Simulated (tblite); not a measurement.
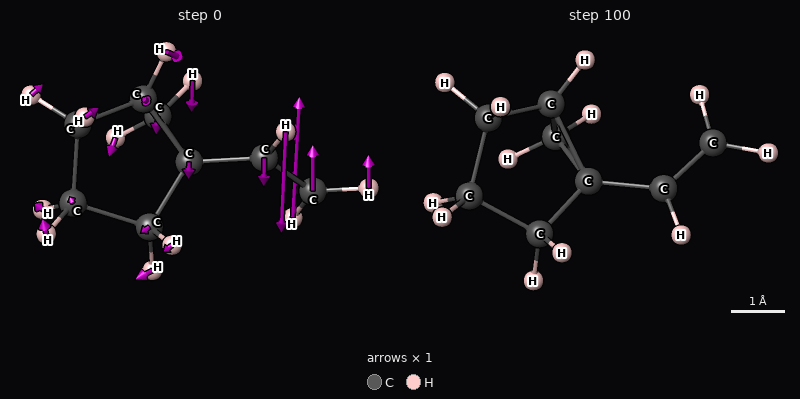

The structure of C8H12 (charge +1, multiplicity 2) before (left) and after (right) a relaxation, at one scale. The purple arrows give the displacements, at their true length.

Style: ball-and-stick. Shown from a free direction.

Level of theory: GFN2-xTB geometry optimisation, gas phase in tblite. 

> What changed between the two?

The atom that moves furthest after the best rigid fit is an H atom (2.42 Å). Largest moves by element: H 2.42 Å, C 0.95 Å. Some distances before and after: C–C 1.506 → 1.638 Å, C–C 1.441 → 1.349 Å, C–C 1.502 → 1.461 Å, C–C 1.508 → 1.489 Å. Bond angles that change, for instance: C–C–C 59.7° → 66.6°, C–C–H 120.5° → 115.4°, C–C–C 120.8° → 125.9°. Among other motions, torsion angles change about C–C by about 100°. After 100 geometry steps the energy has fallen by 19.8 kcal/mol. The run took 0.74 s on 1 thread of Arm Neoverse V1 (shared host).
